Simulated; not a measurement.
## Mo2NO2 monolayer: phonon inputs changed

Wanted: the effect of changed and faulty phonon settings on Mo2NO2 monolayer.

Method: DFT PBEsol, scalar-relativistic, plane waves, PAW; PAW set soft_1.

### 1. The starting structure

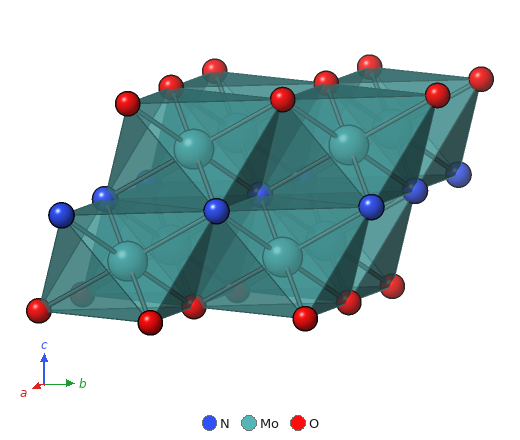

The starting structure, seen slightly off an axis (nitrogen blue, molybdenum teal, oxygen red). 2×2×1 cells are drawn. Some periodic images of atoms are drawn too.

The cell holds 5 atoms: 1 N, 2 Mo and 2 O. Its edges and angles: a = 3.128 Å, b = 3.128 Å, c = 32.600 Å, α = 90.0°, β = 90.0°, γ = 120.0°. Vacuum lies along c.

### 2. Modes at Γ

The cell comes from relaxations at this level that are not shown. The zone centre comes first: it holds the modes that light can see, as far as symmetry allows. No field response is asked, since the mesh shows no gap.

The input, input.yaml:

```yaml
crystal:
  lattice:
    - [3.1275982884, 0.0, 0.0]
    - [-1.5637991442, 2.7085795706, 0.0]
    - [0.0, 0.0, 32.6]
  atoms:
    - { symbol: "N", position: [0.0, 0.0, 0.3067484663] }
    - { symbol: Mo, position: [0.3333333333, 0.6666666667, 0.3385219659] }
    - { symbol: Mo, position: [0.6666666667, 0.3333333333, 0.2749749666] }
    - { symbol: O, position: [0.6666666667, 0.3333333333, 0.3700275879] }
    - { symbol: O, position: [0.3333333333, 0.6666666667, 0.2434693446] }
  periodic: [true, true, false]
kpoints:
  mp_grid: { grid: [18, 18, 1] }
hamiltonian:
  xc: pbesol
  pseudopotentials: { kind: paw, paw: { folder: soft_1 }, xc_functional: pbe }
scf:
  occupations: { method: methfessel_paxton, width: 0.2 }
output:
  eigenvalues: true
phonons:
  method: dfpt
```

The run is started by

```bash
$ dft run input.yaml --threads 8 --pin off --max-ram 16384MiB --backend cpu --events-out ev --progress --plain --runs-dir out
```

Numbers of over 12 decimals in the logs are rounded to 6 here.

The program printed:

```text
Warning: crystal.symmetry: narrowed to the stabiliser of the run's FFT grids — unitary ops 12 → 6. A phonons.method: dfpt run fills in the rows of the dynamical matrix that it does not solve by its symmetry operations, which is exact only for operations that map its FFT grids onto themselves: filled in by any other, the frequencies could depend on the order in which like atoms are typed, or, by more than the grids' own error, on where the crystal sits among the grids' points. Excluded: 6 operations. The run can therefore solve more perturbations, solve them on more k-points, or both, and cost more. [rest of the remark cut]
Engine: dft, aarch64-unknown-linux-gnu
Pseudopotentials: kind: paw
Pseudopotential: N, paw, valence charge 5, recommended cutoff 420 eV (normal), soft_1/N.paw
Pseudopotential: Mo, paw, valence charge 14, recommended cutoff 420 eV (normal), soft_1/Mo.paw
Pseudopotential: O, paw, valence charge 6, recommended cutoff 420 eV (normal), soft_1/O.paw
Functional definition: PBEsol
  exchange = pbesol_x
  correlation = pbesol_c
Crystal: 5 atoms, lattice volume = 276.166 Å³
Basis set: ecut = 420 eV, 5353 PW (Γ), exchange–correlation on 48×48×450 points (8 copies of the dense FFT grid, shifted against one another)
Bands: 28, of which v1, the nominal top of the filled ones, is band 23 counted from 1 (22 counted from 0)
Symmetry: 12 space group operations
k-points: 91 of 324 (irreducible under 2 space group operations, time reversal used)
Non-local potential: N, projectors of the file, l = 0: 2, l = 1: 2, l = 2: 1
Non-local potential: Mo, projectors of the file, l = 0: 3, l = 1: 2, l = 2: 2, l = 3: 1
Non-local potential: O, projectors of the file, l = 0: 2, l = 1: 2, l = 2: 1
PAW form: soft (Blöchl's): semilocal exchange-correlation on the pseudo side does not see the compensation charge
PAW frozen core: N, regenerated for the run's functional, and the local potential with it (the file was generated under x = pbe(κ = 0.804, μ = 0.219515), c = pbe(β = 0.066725))
PAW frozen core: Mo, regenerated for the run's functional, and the local potential with it (the file was generated under x = pbe(κ = 0.804, μ = 0.219515), c = pbe(β = 0.066725))
PAW frozen core: O, regenerated for the run's functional, and the local potential with it (the file was generated under x = pbe(κ = 0.804, μ = 0.219515), c = pbe(β = 0.066725))
PAW one-centre angular grid: N, 110 points (default); XC on 64 Gauss nodes
PAW one-centre angular grid: Mo, 590 points (default); XC on 64 Gauss nodes
PAW one-centre angular grid: O, 110 points (default); XC on 64 Gauss nodes
Initial density: superposition of atomic densities (neutral atoms: chi_scale 0, normalization atom)
Initial wavefunctions: pseudopotential atomic-orbital guess
Functional: x = pbesol(κ = 0.804, μ = 0.123457), c = pbesol(β = 0.046)
SCF iter   1: F=—  HF=-11304.017209 eV  |F-HF|=—  |Δ(HF+E_count)|=         —  Δρ=9.79e-2  dr2=3.14e1  ethr=3.10e-3  ⟨swp⟩=12.3  Hψ=19465  notcnv=0
preconditioner: auto → LDOS  [metal: Δε(μ)=0.043 eV  Ē_g=11.813 eV  σ=0.200 eV  W_gap=0.18  n_scr=20 (ndim 8)  ℏωp=12.0 eV  f_vac=0.776  D(μ)=2.20/eV (n_scr^D=12)  β→1.0]
SCF iter   2: F=—  HF=-11301.807480 eV  |F-HF|=—  |Δ(HF+E_count)|=    2.21e0  S|Δr|=    0.00e0  Δρ=1.24e-1  dr2=4.68e1  ethr=3.10e-3  ⟨swp⟩=6.3  Hψ=10346  notcnv=0  defer=87
SCF iter   3: F=—  HF=-11295.951346 eV  |F-HF|=—  |Δ(HF+E_count)|=    5.86e0  S|Δr|=    0.00e0  Δρ=1.48e-2  dr2=5.53e-1  ethr=3.10e-3  ⟨swp⟩=5.1  Hψ=9050  notcnv=0  defer=4
SCF iter   4: F=—  HF=-11295.865362 eV  |F-HF|=—  |Δ(HF+E_count)|=   8.60e-2  S|Δr|=    0.00e0  Δρ=4.51e-3  dr2=1.70e-1  ethr=1.23e-3  ⟨swp⟩=3.3  Hψ=6572  notcnv=0  defer=81
SCF iter   5: F=—  HF=-11295.842744 eV  |F-HF|=—  |Δ(HF+E_count)|=   2.26e-2  S|Δr|=    0.00e0  Δρ=3.22e-3  dr2=4.27e-2  ethr=3.79e-4  ⟨swp⟩=3.2  Hψ=5335  notcnv=0  defer=81
SCF iter   6: F=—  HF=-11295.836061 eV  |F-HF|=—  |Δ(HF+E_count)|=   6.68e-3  S|Δr|=    0.00e0  Δρ=9.17e-4  dr2=5.26e-3  ethr=9.48e-5  ⟨swp⟩=3.1  Hψ=4392  notcnv=0  defer=81
SCF iter   7: F=—  HF=-11295.835411 eV  |F-HF|=—  |Δ(HF+E_count)|=   6.49e-4  S|Δr|=    0.00e0  Δρ=2.43e-4  dr2=2.74e-4  ethr=1.17e-5  ⟨swp⟩=3.1  Hψ=5428  notcnv=0  defer=81
SCF iter   8: F=—  HF=-11295.835396 eV  |F-HF|=—  |Δ(HF+E_count)|=   1.57e-5  S|Δr|=    0.00e0  Δρ=1.08e-4  dr2=3.46e-5  ethr=6.10e-7  ⟨swp⟩=3.9  Hψ=6212  notcnv=0  defer=81
SCF iter   9: F=—  HF=-11295.835382 eV  |F-HF|=—  |Δ(HF+E_count)|=   1.39e-5  S|Δr|=    0.00e0  Δρ=2.00e-5  dr2=1.06e-6  ethr=7.68e-8  ⟨swp⟩=3.9  Hψ=6377  notcnv=0  defer=81
SCF iter  10: F=—  HF=-11295.835196 eV  |F-HF|=—  |Δ(HF+E_count)|=   1.86e-4  S|Δr|=    0.00e0  Δρ=5.80e-6  dr2=5.46e-8  ethr=2.36e-9  ⟨swp⟩=3.5  Hψ=6126  notcnv=0  defer=81
SCF iter  11: F=—  HF=-11295.835196 eV  |F-HF|=—  |Δ(HF+E_count)|=   1.02e-7  S|Δr|=    0.00e0  Δρ=7.89e-7  dr2=1.47e-9  ethr=1.21e-10  ⟨swp⟩=3.4  Hψ=6056  notcnv=0  defer=81
SCF iter  12: F=—  HF=-11295.835196 eV  |F-HF|=—  |Δ(HF+E_count)|=   1.70e-8  S|Δr|=    0.00e0  Δρ=2.87e-7  dr2=2.20e-10  ethr=3.26e-12  ⟨swp⟩=4.1  Hψ=6755  notcnv=0  defer=81
SCF iter  13: F=-11295.835196 eV  HF=-11295.835196 eV  |F-HF|=2.91e-10  |Δ(HF+E_count)|=   2.00e-9  S|Δr|=    0.00e0  Δρ=5.47e-8  dr2=6.00e-12  ethr=1.00e-12  ⟨swp⟩=21.5  Hψ=27888  notcnv=0
SCF 1 converged in 13 iterations: F = -11295.835196 eV  dr2 = 6.00e-12
  greatest PAW one-centre occupation: 0.999 electrons in one spin orbital (limit 2), on the Mo atom at site 2 (counted from 0), in its partial waves of l = 0
DFPT response loops at Γ: preconditioner auto → none (partly filled bands, converged f_vac=0.788); β = 0.50; Broyden in place of MSR1
SCF converged after 13 iterations
Stability not checked: this state was not tested for a lower state beside it, because cold or Methfessel-Paxton smearing, or corrected tetrahedra, fill the levels in a way that the test cannot read (fill_not_monotonic; see scf.lower_state_search)
Free energy (F): -11295.835196 eV
Harris-Foulkes:  -11295.835196 eV  (|F-HF|=2.91e-10)
Internal energy: -11295.834768 eV  (E = F + TS)
E sigma→0 (E₀):  -11295.835089 eV
Entropy (-TS):   -0.000428 eV (-0.086 meV/atom)
Fermi energy:    -6.094093 eV
--- Per-component energies (eV) ---
  E_band       = -1172.547300
  E_kinetic    = 1311.514032
  E_local      = -143372.757154  (includes V_loc(G=0)·N_el)
  E_nonlocal   = 439.478213
  E_hartree    = 70784.861030
  E_xc         = -550.610004
  E_vxc        = -694.718740  (∫ρ·V_xc dr)
  E_paw        = -6743.938177  (= ΣΔE_a)
  E_vpaw       = -425.788230  (= ΣTr[D̂ρ^β])
  E_aug_tail   = 0.002502  (compensation charges beyond the density's cutoff)
  E_ewald      = 66835.097517
  E_core_change = 0.517275  (= ΣΔE_core)
  E_smearing   = -0.000428  (= −TS)
  E_closure    = -0.000000  (closes the sum)
  Σ components = -11295.835196   (vs F -11295.835196, Δ=0.00e0)
--- Band table (eV; the first three rows and the last of 91) ---
  k-point 0: bands = [... 19 lower, -9.1662, -8.6671, -8.6671, -6.4131, -5.3316, -5.3316, -4.4318, -3.4678, ... 1 higher]
  k-point 1: bands = [... 19 lower, -9.0847, -8.3620, -8.3431, -6.5203, -5.3073, -5.2077, -4.4181, -3.5280, ... 1 higher]
  k-point 2: bands = [... 19 lower, -8.9605, -8.0576, -7.8841, -6.6386, -5.2156, -4.9877, -4.3800, -3.6261, ... 1 higher]
  k-point 90: bands = [... 19 lower, -9.6542, -7.5039, -6.8004, -6.1221, -4.8586, -4.2638, -4.0578, -3.2425, ... 1 higher]
--- Phonons (Γ-DFPT): 10 representative perturbations + reference, on 91 of 324 k-points (Σ response iterations 64) ---
  ASR residual: 4.757e-5 → 0.000e0 eV/Å²; symmetrization residual: 1.123e-5 eV/Å²
  The last average, over the group as it would stand without the narrowing to the FFT grids, took up to 1.604e-6 eV/Å² of the zone centre's force constants
  ASR residual per site (eV/Å²): 4.76e-5 2.07e-5 1.87e-5 4.39e-5 4.35e-5
  Γ frequencies (cm⁻¹): 0.00 0.00 0.00 150.94 150.94 285.51 360.59 360.59 396.61 396.61 479.77 536.46 542.75 685.29 685.29
  non-analytic LO–TO correction: not included (Born effective charges unavailable; polar crystals: no LO–TO splitting at Γ)
```

Elapsed: 2.4 min, on 8 threads of Arm Neoverse V2, shared host; peak memory 2.5 GiB.

In the SCF lines HF is the Harris–Foulkes energy and dr2 the Hartree energy of the density residual, in eV; the loop may stop once dr2 is under the threshold and the program's other checks hold. Hψ counts applications of the Hamiltonian.

This run has no spin polarisation, although Mo can carry a moment.

Numbers from this step:

- gap on the k-mesh: 0 eV
- sum-rule residual before enforcement: 4.76e-5 eV/Å²
- point group: -3m
- area per atom: 1.694 Å²
- highest optical mode at the zone centre (no LO-TO term): 685.3 cm⁻¹
- lowest optical zone-centre mode: 150.9 cm⁻¹

Patterns of degenerate modes are one choice out of their space. The modes at Γ (shares of kinetic energy by element, %):

```
mode  frequency (cm⁻¹)  symmetry  N %  Mo %  O %
   1               0.0  acoustic    6    81   13
   2               0.0  acoustic    6    81   13
   3               0.0  acoustic    6    81   13
   4             150.9        Eg    0    92    8
   5             150.9        Eg    0    92    8
   6             285.5       A1g    0    83   17
   7             360.6        Eu    1    16   84
   8             360.6        Eu    1    16   84
   9             396.6        Eg    0     8   92
  10             396.6        Eg    0     8   92
  11             479.8       A2u   68    15   17
  12             536.5       A2u   26     4   70
  13             542.8       A1g    0    17   83
  14             685.3        Eu   94     4    3
  15             685.3        Eu   94     4    3
```

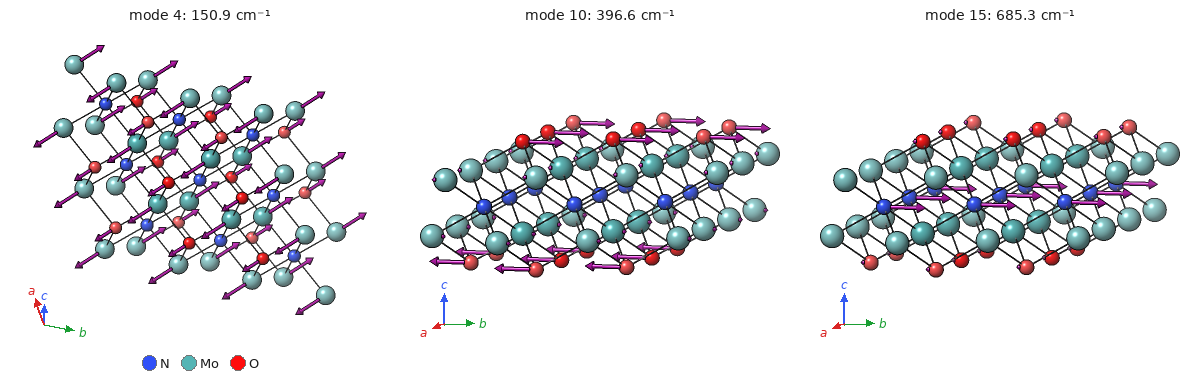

Displacement patterns of modes 4, 10 and 15 at Γ; arrows are exaggerated. 2×2×1 cells are drawn. Some periodic images of atoms are drawn too.

Before it was imposed, the acoustic sum rule was missed by 4.8e-5 eV/Å². Small misses are needed for a sound result but don't prove that mesh and cutoff are converged. The lowest optical mode is real, 151 cm⁻¹.

### 3. The dispersion

Stability and thermal properties need the whole zone. Linear response on a 4×4×1 q mesh gives force constants as far as a supercell of that size would.

input.yaml, as its differences from that of step 2:

```diff
@@ -13,3 +13,3 @@
 kpoints:
-  mp_grid: { grid: [18, 18, 1] }
+  mp_grid: { grid: [20, 20, 1] }
 hamiltonian:
@@ -23 +23,10 @@
   method: dfpt
+  qmesh: [4, 4, 1]
+  temperatures: { t_max: 1000, t_step: 50 }
+  qpath:
+    path:
+      - [0.0, 0.0, 0.0]
+      - [0.5, 0.0, 0.0]
+      - [0.33333333, 0.33333333, 0.0]
+      - [0.0, 0.0, 0.0]
+    npoints: 10
```

The program printed:

```text
[...]
Crystal: 5 atoms, lattice volume = 276.166 Å³
Basis set: ecut = 420 eV, 5353 PW (Γ), exchange–correlation on 48×48×450 points (8 copies of the dense FFT grid, shifted against one another)
Bands: 28, of which v1, the nominal top of the filled ones, is band 23 counted from 1 (22 counted from 0)
Symmetry: 12 space group operations
k-points: 44 of 400 (irreducible under 6 space group operations, time reversal used)
[...]
SCF iter   1: F=—  HF=-11304.017048 eV  |F-HF|=—  |Δ(HF+E_count)|=         —  Δρ=9.79e-2  dr2=3.14e1  ethr=3.10e-3  ⟨swp⟩=12.2  Hψ=9415  notcnv=0
[...]
SCF iter  13: F=-11295.835298 eV  HF=-11295.835298 eV  |F-HF|=2.91e-11  |Δ(HF+E_count)|=   1.15e-9  S|Δr|=    0.00e0  Δρ=4.03e-8  dr2=3.81e-12  ethr=1.00e-12  ⟨swp⟩=20.9  Hψ=13138  notcnv=0
SCF 1 converged in 13 iterations: F = -11295.835298 eV  dr2 = 3.81e-12
[...]
phonons: the bands overlap, so this run is a metal and interpolates without the dipole-dipole term. If the crystal is really an insulator or semiconductor, its LO-TO splitting is missing
NSCF: frozen V_eff on 44 k-points
WARN: eigensolver did not converge (k=24): 1 band(s) unlocked after 2 eigensolves, warm-restarted (20 sweeps on the last) at ethr=1.39e-12 eV (storage-precision floor; scheduled 1.00e-12 eV) (lowest unlocked band 27, counted from 0; max residual 5.63e-6 eV among the unlocked bands, 5.63e-6 eV over every band; other slots of this pass that fall short are told together in one closing line; warning suppressed until the next SCF loop or pass starts)
WARN: eigensolver did not converge in 2 slots of this pass, the one above among them; of largest residual over every band (k=24): 1 band(s) unlocked (lowest unlocked band 27, counted from 0; max residual 5.63e-6 eV among the unlocked bands, 5.63e-6 eV over every band); of lowest unlocked band (k=24): band 27
[...]
DFPT response loops at q = (0, 0, 0) (fractional): preconditioner auto → none (partly filled bands, converged f_vac=0.788); β = 0.50; Broyden in place of MSR1
[...]
SCF converged after 13 iterations
[...]
Free energy (F): -11295.835298 eV
[...]
Internal energy: -11295.835617 eV  (E = F + TS)
E sigma→0 (E₀):  -11295.835378 eV
Entropy (-TS):   0.000319 eV (0.064 meV/atom)
Fermi energy:    -6.094600 eV
[...]
--- Band table (eV; the first three rows and the last of 44) ---
  k-point 0: bands = [... 19 lower, -9.1663, -8.6673, -8.6673, -6.4133, -5.3319, -5.3319, -4.4319, -3.4679, ... 1 higher]
  k-point 1: bands = [... 19 lower, -9.0986, -8.4005, -8.3888, -6.5039, -5.3124, -5.2285, -4.4208, -3.5180, ... 1 higher]
  k-point 2: bands = [... 19 lower, -8.9772, -8.1045, -7.9733, -6.6288, -5.2414, -5.0300, -4.3893, -3.6115, ... 1 higher]
  k-point 43: bands = [... 19 lower, -10.0987, -7.0640, -6.9165, -6.7407, -4.5540, -4.4233, -3.8491, -2.3325, ... 1 higher]
--- Phonons (Γ-DFPT): 10 representative perturbations + reference (Σ response iterations 54) ---
  ASR residual: 4.313e-5 → 0.000e0 eV/Å²; symmetrization residual: 1.021e-5 eV/Å²
[...]
ASR residual per site (eV/Å²): 6.21e-6 1.30e-5 1.37e-5 4.31e-5 4.06e-5
[...]
--- Phonons (arbitrary-q DFPT): 4 irreducible q on the 4×4×1 mesh ---
  q = [0.0000, 0.0000, 0.0000] (star 1, of the zone-centre solve; hermiticity 7.07e-7, symmetrization 2.69e-13, taken by the last average 1.15e-7): -0.00 0.00 0.00 152.89 152.89 285.51 360.69 360.69 398.76 398.76 479.93 536.53 542.88 685.33 685.33
  q = [0.0000, 0.2500, 0.0000] (star 6, 15 solved perturbations on 210 of 400 k-point pairs; hermiticity 4.94e-7, symmetrization 1.05e-10, taken by the last average 8.50e-8): -164.24 -78.28 81.53 162.92 165.73 236.83 348.40 369.87 392.01 423.18 487.29 502.54 527.13 690.70 698.70
[...]
q = [0.2500, 0.2500, 0.0000] (star 6, 10 solved perturbations in 3050 linear systems a pass and spin channel, the states on 400 of 400 k-point pairs; hermiticity 3.28e-7, symmetrization 1.04e-10, taken by the last average 9.71e-8): -138.12 82.82 150.16 163.52 182.20 289.50 354.60 393.74 405.53 405.94 478.29 480.04 522.09 686.57 717.48
  sum rule: each row above includes the acoustic sum rule's correction from the zone centre's row sums; it moved no ω² by more than (0.86 cm⁻¹)²
  mesh force constants: q→R imaginary residual 5.76e-18; ASR residual 4.313e-5 → 0.000e0 eV/Å²; symmetrization residual 1.066e-14 eV/Å²
  interpolated dispersion: 31 rows × 15 modes
  density of states and harmonic sums: on the 24×24×1 q-mesh, interpolated from the force constants of a 4×4×1 supercell (no non-analytic term)
  largest difference from the sums on the solved wave vectors: F 3.73e-2 eV, S 4.31e-5 and C_V 1.13e-5 eV/K
  zero-point energy: 0.321441 eV/cell   skipped modes (ω ≤ 0): 100, of them read as no rigid motion or as one in doubt: 97 (1.615e0 modes/cell left out, lowest -169.74 cm⁻¹)   left out of the sums: 1.08e-1 of the cell's modes: C_V's classical limit lies that fraction below 3 k_B per atom; for a crystal, a wire or a layer, F and S can be off by more, and a phonons.interpolated_qmesh denser along its periods is the remedy for the sampling
```

It took 17 min on 8 threads; peak memory 5.8 GiB.

This step gave:

```yaml
sum_rule_residual_before_enforcement: 4.31e-5 eV/Å²
lowest_frequency_on_the_path: -169.7 cm⁻¹
highest_frequency_on_the_path_or_at_a_solved_wavevector: 719.5 cm⁻¹
lowest_optical_zone_centre_mode: 152.9 cm⁻¹
lowest_mode_on_the_q_mesh_acoustic_modes_at_gamma_apart: -164.2 cm⁻¹
```

Frequencies (cm⁻¹) solved at each irreducible wavevector; negative means imaginary. Frequencies by wavevector, by row:

```
q in reciprocal lattice units  star  mode 1  mode 2  mode 3  mode 4  mode 13  mode 14  mode 15
                        0 0 0     1       0       0       0   152.9    542.9    685.3    685.3
                     0 0.25 0     6  -164.2   -78.3    81.5   162.9    527.1    690.7    698.7
                     0 -0.5 0     3  -132.7   -42.9   153.5   175.3    509.1    656.2    697.9
                  0.25 0.25 0     6  -138.1    82.8   150.2   163.5    522.1    686.6    717.5
```

Symmetry leaves 4 wavevectors to solve. The lowest mode among them, the acoustic zeros apart, lies at q = (0, 0.25, 0) and is imaginary, 164.2i cm⁻¹, so the energy falls along it. Between them the interpolated path dips to 170i cm⁻¹.

### 4. Test: a path without a q mesh

The change under test: a path without a q mesh. Against the base run the input also has a 18×18×1 k mesh and a cap on SCF iterations.

This step: DFT PBEsol, scalar-relativistic, plane waves, PAW.

input.yaml, the sections that differ from step 3:

```yaml
kpoints:
  mp_grid: { grid: [18, 18, 1] }
scf:
  occupations: { method: methfessel_paxton, width: 0.2 }
  max_iter: 80
phonons:
  method: dfpt
  qpath: { path: [[0, 0, 0], [0.5, 0, 0]], npoints: 10 }
# crystal, hamiltonian, output: as in step 3
```

The program printed:

```text
Error: invalid value for `phonons.qpath`: set with method: dfpt but no qmesh — the dispersion is interpolated from the force constants that qmesh's solves give; without qmesh the run has at most the zone centre's force constants, and it interpolates nothing from them; set qmesh ([4, 4, 4], say), the mesh of wave vectors that is solved, alongside qpath
```

The job ended after 0.02 s (8 threads; peak memory 0.033 GiB).

The program refused the input before any cycle.

The program's message: “Error: invalid value for `phonons.qpath`: set with method: dfpt but no qmesh — the dispersion is interpolated from the force constants that qmesh's solves give; without qmesh the run has at most the z …”

The fault put into the input: a path without a q mesh.

[end of part 1 of 2]

[Logs are printed without paths, hosts, clocks, repeated set-up lines and the standing remarks that a program may print on its own settings, such as how far it seeks lower states.]

[Hosts, paths, dates, database ids (printed as entryN), source tags and the programs' standing remarks are cut or masked in the printed files.]
